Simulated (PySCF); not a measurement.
Run report: C6H8FNSi, excited-state calculation

- system: C6H8FNSi, SMILES Fc1cccnc1C[SiH3]
- method: TDDFT PBE0/def2-SVPD, vertical, gas phase, core orbitals frozen in the response (PySCF 2.14.0)

The geometry comes from this level: GFN2-xTB. It belongs to a series of runs on one base structure; here: PBE0/def2-SVPD; 12 states.

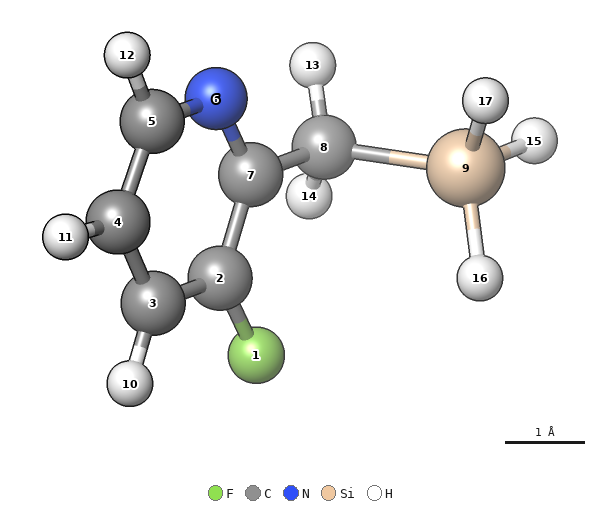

**Figure 1.** The structure as given in the input (ball-and-stick view, seen at a tilt; atoms are numbered from 1 in the order of the input).

Input file
```
{"job": {"kind": "uv", "xc": "PBE0", "basis": "def2-SVPD", "nstates": 12, "ntriplets": 2, "tda": false}, "charge": 0, "multiplicity": 1}
F     -0.172266    -2.241184    -0.104486
C     -0.723786    -1.004980    -0.097020
C     -2.030464    -0.849401     0.313982
C     -2.556457     0.435002     0.309371
C     -1.738429     1.471961    -0.106660
N     -0.488231     1.306118    -0.502268
C      0.039862     0.089295    -0.512487
C      1.451799    -0.063262    -0.929254
Si     2.588632    -0.072953     0.612482
H     -2.607709    -1.706643     0.625575
H     -3.572594     0.616865     0.620397
H     -2.096884     2.492545    -0.131139
H      1.722041     0.768004    -1.576983
H      1.581267    -0.995787    -1.476870
H      3.963973    -0.239014     0.140707
H      2.208519    -1.187512     1.480478
H      2.423730     1.192976     1.324264
```

The first line tells a small driver script what to run in PySCF; the rest is the geometry in Å.

Launched with:
```bash
OMP_NUM_THREADS=1 python <driver script> task.json out
```

The program's output
```
coarse grid: 15248 points
cycle   1  E = -676.4805695528  dE =  1.341e+00  |g| = 4.976e-01  |ddm| = 8.978e+00
cycle   2  E = -676.4383794785  dE =  4.219e-02  |g| = 6.847e-01  |ddm| = 3.783e+00
cycle   3  E = -676.5318332711  dE = -9.345e-02  |g| = 1.049e-01  |ddm| = 2.611e+00
cycle   4  E = -676.5340443763  dE = -2.211e-03  |g| = 5.030e-02  |ddm| = 4.485e-01
cycle   5  E = -676.5346744823  dE = -6.301e-04  |g| = 1.202e-02  |ddm| = 2.235e-01
cycle   6  E = -676.5347052084  dE = -3.073e-05  |g| = 4.122e-03  |ddm| = 4.398e-02
cycle   7  E = -676.5347088454  dE = -3.637e-06  |g| = 1.275e-03  |ddm| = 1.474e-02
final grid: 144752 points
cycle   8  E = -676.6209973754  dE = -3.115e-05  |g| = 7.837e-03  |ddm| = 1.808e-01
cycle   9  E = -676.6209828680  dE =  1.451e-05  |g| = 1.137e-02  |ddm| = 5.761e-02
cycle  10  E = -676.6210120072  dE = -2.914e-05  |g| = 1.676e-03  |ddm| = 3.776e-02
cycle  11  E = -676.6210126858  dE = -6.786e-07  |g| = 3.716e-04  |ddm| = 6.195e-03
cycle  12  E = -676.6210127166  dE = -3.083e-08  |g| = 1.421e-04  |ddm| = 1.912e-03
cycle  13  E = -676.6210127206  dE = -4.004e-09  |g| = 2.781e-05  |ddm| = 3.677e-04
cycle  14  E = -676.6210127208  dE = -1.530e-10  |g| = 1.247e-05  |ddm| = 1.165e-04
```

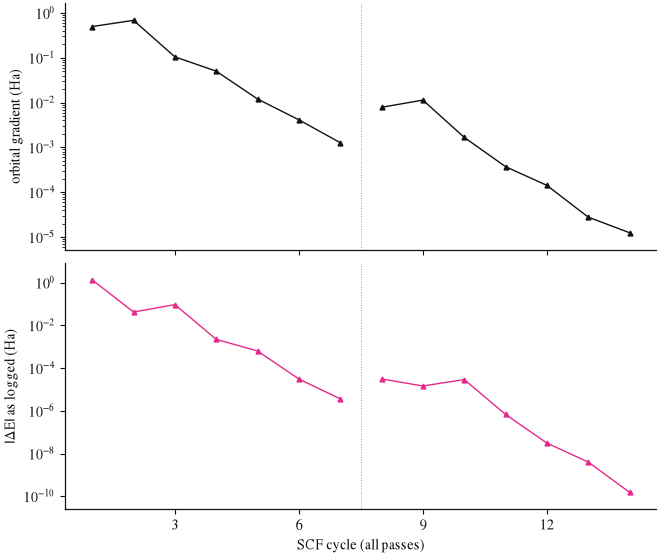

**Figure 2.** Convergence of the self-consistent field: orbital gradient and size of the energy change against the SCF cycle. The dotted line marks the change from a coarse to the final integration grid. The first 7 cycles use a coarse grid, the final grid takes over at cycle 8, and the field converges after 14 cycles in all.

```
converged SCF energy = -676.6210127208

Static polarisability (au): isotropic 103.137, principal 74.763 100.225 134.421

Singlet excitations
state   eV       nm        f      main configurations
  1   4.9306    251.5   0.00833   H-1->L 0.93
  2   5.2290    237.1   0.12232   H->L 0.81, H-2->L+1 0.11
  3   5.4480    227.6   0.00325   H-1->L+1 0.95
  4   6.0731    204.2   0.13795   H->L+1 0.76, H-2->L 0.18
  5   6.6825    185.5   0.00988   H->L+2 0.96
  6   6.9435    178.6   0.15001   H-2->L 0.51, H-1->L+2 0.17, H->L+1 0.14
  7   7.1166    174.2   0.08398   H->L+3 0.48, H->L+4 0.32, H-2->L+1 0.12
  8   7.1747    172.8   0.44447   H-2->L+1 0.48, H->L+4 0.20, H-2->L 0.11
  9   7.2030    172.1   0.06596   H-1->L+2 0.76
 10   7.3970    167.6   0.01934   H->L+3 0.43, H->L+4 0.42
 11   7.6109    162.9   0.01654   H-3->L 0.87
 12   7.6420    162.2   0.00489   H-1->L+3 0.53, H-1->L+4 0.27

Triplet excitations (Tamm-Dancoff, eV): 4.1186 4.2002
```

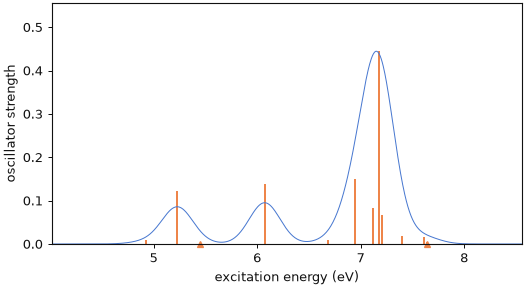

**Figure 3.** Computed excitations as sticks (degenerate states added up, dark ones marked on the axis), with a Gaussian envelope of 0.35 eV full width at half maximum, scaled to the tallest. Of the 12 states the lowest lies at 4.93 eV (f = 0.008); the strongest line is at 7.17 eV, or 173 nm (f = 0.444).

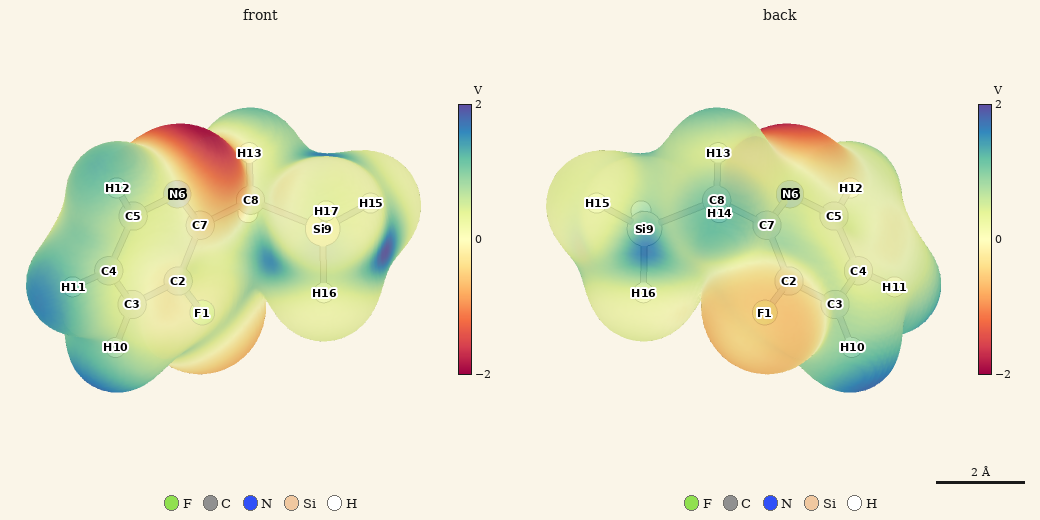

**Figure 4.** The molecular electrostatic potential painted on the density surface at 0.004 e/bohr³, seen at a tilt and from behind; the colour scale runs from red (negative) to blue (positive).

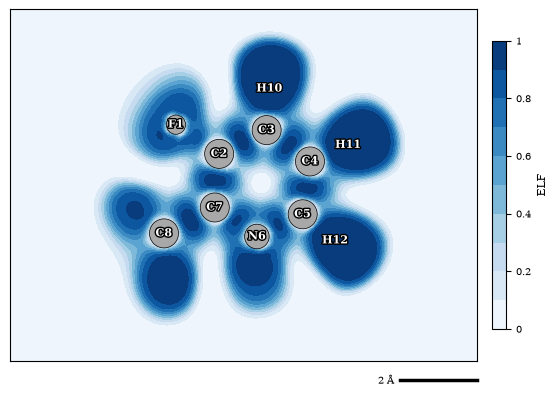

**Figure 5.** ELF on the plane of atoms F1, C2 and C7. Grey discs, where drawn, cover atomic cores. The section cuts through F, C, N and H sites. C–N (1.32 Å): the ELF peaks at about 0.95 between the atoms, which marks localised, shared-pair bonding. C–C (1.38 Å): the ELF peaks at about 0.95 between the atoms, which marks a shared electron pair. C–H (1.08 Å): the ELF climbs to about 1 towards the hydrogen, as it does in any bond to H; a covalent bond by its length. C–C (1.48 Å): the ELF peaks at about 0.95 between the atoms (a shared electron pair).

Results in brief

| quantity | value |
| --- | --- |
| outcome | converged |
| total energy | −676.621013 hartree |
| HOMO | −7.22 eV |
| LUMO | −1.03 eV |
| dipole moment | 1.40 D |
| mean polarisability | 103.14 a.u. |
| lowest singlet excitation | 4.93 eV |
| hardware | 1 CPU thread, shared host |
| wall time | 3.1 min |
| peak memory | 1 GiB |

Remarks

Settings noted for this run: PBE0/def2-SVPD; 12 states.

Hardware: one thread of Intel Xeon at 2.5 GHz. The machine was shared with other jobs.
